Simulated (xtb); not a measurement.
C₅H₃NNbO₅ (charge −1): frequency calculation (part 1 of 2)

C₅H₃NNbO₅, charge −1, computed with GFN2-xTB (xtb 6.7.1).

The geometry was optimised with GFN2-xTB.

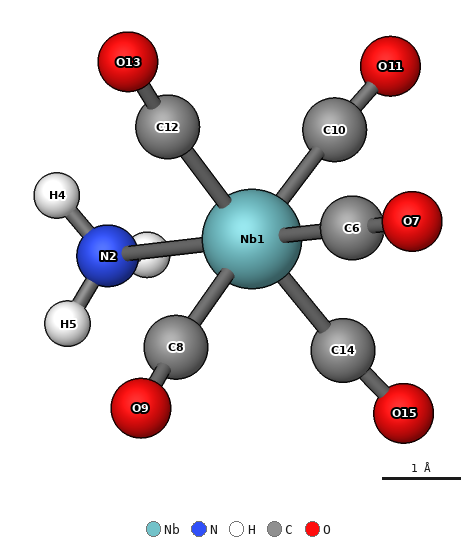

Figure 1. The input geometry (ball-and-stick view, seen at a tilt; atoms are numbered from 1 in the order of the input). Sticks mark near contacts. Bond lengths as drawn: C–Nb 1.97 to 2.01 Å, C–O 1.17 Å, H–N 1.01 Å and N–Nb 2.85 Å.

Input (mol.coord)
```
$coord
      0.022695610757      0.037529960835     -0.752054305817  nb
     -0.126441574999     -0.188953715201      4.631624245152  n
     -1.490956117807     -1.413911983706      5.179795999383  h
     -0.509734724857      1.538728394238      5.360019179889  h
      1.559987813140     -0.791247225642      5.306728903174  h
      0.116085875836      0.166560460625     -4.466084236634  c
      0.172531995178      0.240089704134     -6.680200747813  o
      3.813259449621      0.026626241096     -0.789357499517  c
      5.989808205443      0.033353666100     -1.124576016765  o
     -3.762010077121      0.063797153967     -0.969221632059  c
     -5.920096208705      0.092332018449     -1.406617640865  o
      0.042896783029      3.828320566834     -0.746574100056  c
      0.063230236130      6.008554288599     -1.056243520098  o
      0.012680062296     -3.744454521423     -1.012061723305  c
      0.016081569321     -5.897362803426     -1.475158007405  o
$end
```

File .CHRG
```
-1
```

File .UHF
```
0
```

File input.inp
```
$hess
   sccacc=3
$end
```

Hardware: 1 thread of Intel Xeon @ 2.70GHz, 189 GiB of memory available, shared host.

Launched with:
```bash
xtb mol.coord --hess -I input.inp --gfn2 | tee mol.out
```

The program's output
```
* xtb version 6.7.1
   ID    Z sym.   atoms
    1   41 nb     1
    2    7 n      2
    3    1 h      3-5
    4    6 c      6, 8, 10, 12, 14
    5    8 o      7, 9, 11, 13, 15

           -------------------------------------------------
          |                Calculation Setup                |
           -------------------------------------------------

          program call               : xtb mol.coord --hess -I input.inp --gfn2
          coordinate file            : mol.coord
          omp threads                :                     1

molecular fragmentation (1/2 indicates fragments):
111121111111122
# atoms in fragment 1/2:    12     3
 fragment masses (1/2) :      220.97       29.02
CMA distance (Bohr)    :   5.517
constraining FC (au)   :  0.0500

           -------------------------------------------------
          |                 G F N 2 - x T B                 |
           -------------------------------------------------

      * Hamiltonian:
        H0-scaling (s, p, d)           1.850000    2.230000    2.230000
        zeta-weighting                 0.500000
      * Dispersion:
        s8                             2.700000
        a1                             0.520000
        a2                             5.000000
        s9                             5.000000
      * Repulsion:
        kExp                           1.500000    1.000000
        rExp                           1.000000
      * Coulomb:
        alpha                          2.000000
        third order                    shell-resolved
        anisotropic                    true
        a3                             3.000000
        a5                             4.000000
        cn-shift                       1.200000
        cn-exp                         4.000000
        max-rad                        5.000000

          ...................................................
          :                      SETUP                      :
          :.................................................:
          :  # basis functions                  57          :
          :  # atomic orbitals                  56          :
          :  # shells                           28          :
          :  # electrons                        64          :
          :  max. iterations                   250          :
          :  Hamiltonian                  GFN2-xTB          :
          :  restarted?                      false          :
          :  GBSA solvation                  false          :
          :  PC potential                    false          :
          :  electronic temp.          300.0000000     K    :
          :  accuracy                    1.0000000          :
          :  -> integral cutoff          0.2500000E+02      :
          :  -> integral neglect         0.1000000E-07      :
          :  -> SCF convergence          0.1000000E-05 Eh   :
          :  -> wf. convergence          0.1000000E-03 e    :
          :  Broyden damping             0.4000000          :
          :  net charge                         -1          :
          :  unpaired electrons                  0          :
          ...................................................

 iter      E             dE          RMSdq      gap      omega  full diag
   1     -7.8950969 -0.789510E+01  0.252E+01    3.90       0.0  T
   2    -21.2242929 -0.133292E+02  0.216E+01    1.25       1.0  T
   3    -27.7350876 -0.651079E+01  0.151E+01    0.22       1.0  T
   4    -33.3578599 -0.562277E+01  0.147E+01    0.78       1.0  T
   5    -37.5772238 -0.421936E+01  0.873E+00    1.28       1.0  T
   6    -37.5147903  0.624336E-01  0.996E+00    1.90       1.0  T
   7    -37.7000623 -0.185272E+00  0.922E+00    1.73       1.0  T
   8    -30.2158904  0.748417E+01  0.159E+01    3.84       1.0  T
   9    -34.0235409 -0.380765E+01  0.118E+01    3.28       1.0  T
  10    -35.7071367 -0.168360E+01  0.880E+00    2.85       1.0  T
  11    -37.3200636 -0.161293E+01  0.548E+00    1.11       1.0  T
  12    -37.6354009 -0.315337E+00  0.350E+00    1.34       1.0  T
  13    -37.7588041 -0.123403E+00  0.224E+00    1.42       1.0  T
  14    -37.7926641 -0.338600E-01  0.151E+00    1.44       1.0  T
  15    -37.8308575 -0.381934E-01  0.836E-01    1.55       1.0  T
  16    -37.8240855  0.677201E-02  0.683E-01    1.60       1.0  T
  17    -37.8309157 -0.683014E-02  0.386E-01    1.56       1.0  T
  18    -37.8314369 -0.521204E-03  0.301E-01    1.57       1.0  T
  19    -37.8296922  0.174464E-02  0.350E-01    1.60       1.0  T
  20    -37.8320822 -0.238996E-02  0.114E-01    1.56       1.0  T
  21    -37.8321630 -0.808501E-04  0.615E-02    1.57       1.0  T
  22    -37.8321882 -0.251592E-04  0.128E-02    1.58       2.0  T
  23    -37.8321891 -0.887666E-06  0.444E-03    1.58       5.8  T
  24    -37.8321893 -0.183277E-06  0.285E-03    1.58       9.1  T
  25    -37.8321893 -0.674507E-07  0.171E-03    1.58      15.1  T
  26    -37.8321894 -0.226661E-07  0.618E-04    1.58      41.8  T
  27    -37.8321893  0.144956E-07  0.841E-04    1.58      30.7  T

   *** convergence criteria satisfied after 27 iterations ***

         #    Occupation            Energy/Eh            Energy/eV
      -------------------------------------------------------------
         1        2.0000           -0.5858434             -15.9416
       ...           ...                  ...                  ...
        26        2.0000           -0.2785919              -7.5809
        27        2.0000           -0.2785851              -7.5807
        28        2.0000           -0.2673713              -7.2755
        29        2.0000           -0.2656021              -7.2274
        30        2.0000           -0.1616936              -4.3999
        31        2.0000           -0.1572394              -4.2787
        32        2.0000           -0.1572362              -4.2786 (HOMO)
        33                         -0.0992946              -2.7019 (LUMO)
        34                         -0.0865390              -2.3548
        35                         -0.0865188              -2.3543
        36                         -0.0832644              -2.2657
        37                         -0.0643192              -1.7502
       ...                                ...                  ...
        56                          1.0765367              29.2941
      -------------------------------------------------------------
                  HL-Gap            0.0579417 Eh            1.5767 eV
             Fermi-level           -0.1279507 Eh           -3.4817 eV

 SCC (total)                   0 d,  0 h,  0 min,  0.044 sec
 SCC setup                      ...        0 min,  0.000 sec (  0.361%)
 Dispersion                     ...        0 min,  0.000 sec (  0.317%)
 classical contributions        ...        0 min,  0.000 sec (  0.066%)
 integral evaluation            ...        0 min,  0.005 sec ( 11.163%)
 iterations                     ...        0 min,  0.029 sec ( 66.755%)
 molecular gradient             ...        0 min,  0.009 sec ( 20.807%)
 printout                       ...        0 min,  0.000 sec (  0.491%)

         :::::::::::::::::::::::::::::::::::::::::::::::::::::
         ::                     SUMMARY                     ::
         :::::::::::::::::::::::::::::::::::::::::::::::::::::
         :: total energy             -37.436828276351 Eh    ::
         :: gradient norm              0.000050007816 Eh/a0 ::
         :: HOMO-LUMO gap              1.576672972178 eV    ::
         ::.................................................::
         :: SCC energy               -37.832053009657 Eh    ::
         :: -> isotropic ES            0.134718955587 Eh    ::
         :: -> anisotropic ES          0.023833614528 Eh    ::
         :: -> anisotropic XC          0.003432176345 Eh    ::
         :: -> dispersion             -0.014317425272 Eh    ::
         :: repulsion energy           0.395224733306 Eh    ::
         :: add. restraining           0.000000000000 Eh    ::
         :: total charge              -1.000000000000 e     ::
         :::::::::::::::::::::::::::::::::::::::::::::::::::::

           -------------------------------------------------
          |                Numerical Hessian                |
           -------------------------------------------------
step length          :   0.00500
SCC accuracy         :   3.00000
Hessian scale factor :   1.00000
frozen atoms in %    :   0.00000    0
RMS gradient         :   0.00005
estimated CPU  time      0.03 min

writing file <hessian>.

 projected vibrational frequencies (cm⁻¹)
eigval :       -0.00    -0.00     0.00     0.00     0.00     0.00
eigval :       -4.99    31.98    32.65    36.45    39.88    43.63
eigval :       44.08    46.99    50.08    51.58   142.39   216.21
eigval :      217.51   247.60   253.24   253.59   327.34   363.20
eigval :      363.68   387.90   389.85   435.41   436.79   437.02
eigval :      468.25   500.44   500.49   538.12  1095.97  1560.05
eigval :     1561.59  1889.01  1896.98  1899.56  1916.59  2021.77
eigval :     3416.30  3465.19  3465.69
           -------------------------------------------------
          |                Property Printout                |
           -------------------------------------------------

    * Orbital Energies and Occupations

         #    Occupation            Energy/Eh            Energy/eV
      -------------------------------------------------------------
         1        2.0000           -0.5858429             -15.9416
       ...           ...                  ...                  ...
        20        2.0000           -0.3947861             -10.7427
        21        2.0000           -0.3922981             -10.6750
        22        2.0000           -0.3806513             -10.3580
        23        2.0000           -0.3796063             -10.3296
        24        2.0000           -0.3796059             -10.3296
        25        2.0000           -0.3132070              -8.5228
        26        2.0000           -0.2785921              -7.5809
        27        2.0000           -0.2785853              -7.5807
        28        2.0000           -0.2673722              -7.2756
        29        2.0000           -0.2656030              -7.2274
        30        2.0000           -0.1616957              -4.4000
        31        2.0000           -0.1572418              -4.2788
        32        2.0000           -0.1572386              -4.2787 (HOMO)
        33                         -0.0992944              -2.7019 (LUMO)
        34                         -0.0865383              -2.3548
        35                         -0.0865180              -2.3543
        36                         -0.0832636              -2.2657
        37                         -0.0643183              -1.7502
        38                         -0.0617751              -1.6810
        39                         -0.0617745              -1.6810
        40                          0.0135102               0.3676
        41                          0.0135152               0.3678
        42                          0.0396135               1.0779
        43                          0.0561913               1.5290
       ...                                ...                  ...
        56                          1.0765280              29.2938
      -------------------------------------------------------------
                  HL-Gap            0.0579442 Eh            1.5767 eV
             Fermi-level           -0.1279513 Eh           -3.4817 eV

     #   Z          covCN         q      C6AA      α(0)
     1  41 nb       4.495    -0.190   194.740    21.661
     2   7 n        2.803    -0.342    28.796     7.970
     3   1 h        0.860     0.156     1.363     1.829
     4   1 h        0.860     0.155     1.366     1.831
     5   1 h        0.860     0.155     1.365     1.830
     6   6 c        1.702     0.103    28.836     8.696
     7   8 o        0.866    -0.277    19.367     5.900
     8   6 c        1.702     0.081    29.381     8.778
     9   8 o        0.863    -0.271    19.260     5.884
    10   6 c        1.702     0.081    29.379     8.778
    11   8 o        0.863    -0.271    19.256     5.884
    12   6 c        1.702     0.081    29.380     8.778
    13   8 o        0.863    -0.271    19.259     5.884
    14   6 c        1.702     0.081    29.380     8.778
    15   8 o        0.863    -0.271    19.256     5.884

 Mol. C6AA /au·bohr⁶  :       5126.539108
 Mol. C8AA /au·bohr⁸  :     193245.747556
 Mol. α(0) /au        :        108.363837

Wiberg/Mayer (AO) data.
largest (>0.10) Wiberg bond orders for each atom

 ---------------------------------------------------------------------------
     #   Z sym  total        # sym  WBO       # sym  WBO       # sym  WBO
```
